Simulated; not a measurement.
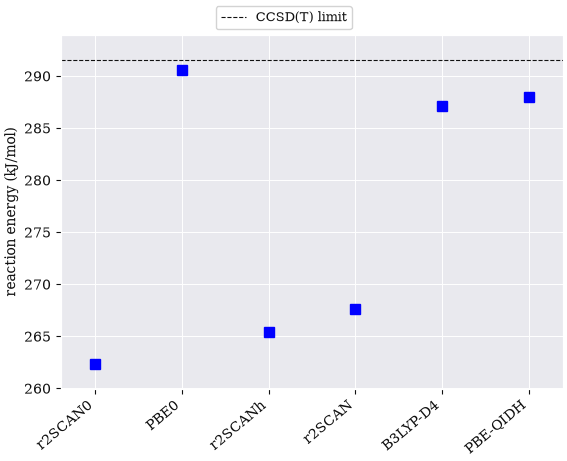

Electronic reaction energy of CH₈OSi₃ (OC[SiH]1[SiH2][SiH2]1) → CH₂ ([CH2]) [triplet] + Si₃H₆O (O[SiH]1[SiH2][SiH2]1) (SMILES in brackets) at several levels (functionals in def2-TZVPP unless a basis is named), isolated molecules at PBE0-D4 triple-zeta geometries, minima by their frequencies, no zero-point or thermal terms. The line is frozen-core CCSD(T) at the basis limit (MP2 extrapolated from triple and quadruple zeta, plus CCSD(T) less MP2 in a smaller set). PBE-QIDH holds a correlation term that converges slowly with the basis, so part of the distance to the limit is basis error. No dispersion term is added to r2SCAN0, PBE0, r2SCANh, r2SCAN and PBE-QIDH. The limit lies 9.9 kJ/mol from CCSD(T)/def2-TZVPP, so the line itself is uncertain by a part of that.

Q: What range do the values span, the line included?

A: From 262.3 kJ/mol (r2SCAN0) to 291.6 kJ/mol (CCSD(T) limit).

Q: Give the values.

A:
```tsv
level	kJ/mol	less CCSD(T) limit
r2SCAN0	262.3	−29.3
PBE0	290.6	−0.9
r2SCANh	265.4	−26.2
r2SCAN	267.6	−23.9
B3LYP-D4	287.1	−4.4
PBE-QIDH	288.0	−3.6
CCSD(T) limit	291.6	0.0
```

Known limits of this run: one conformer of each flexible molecule; other spin states of the triplet species weren't compared here.
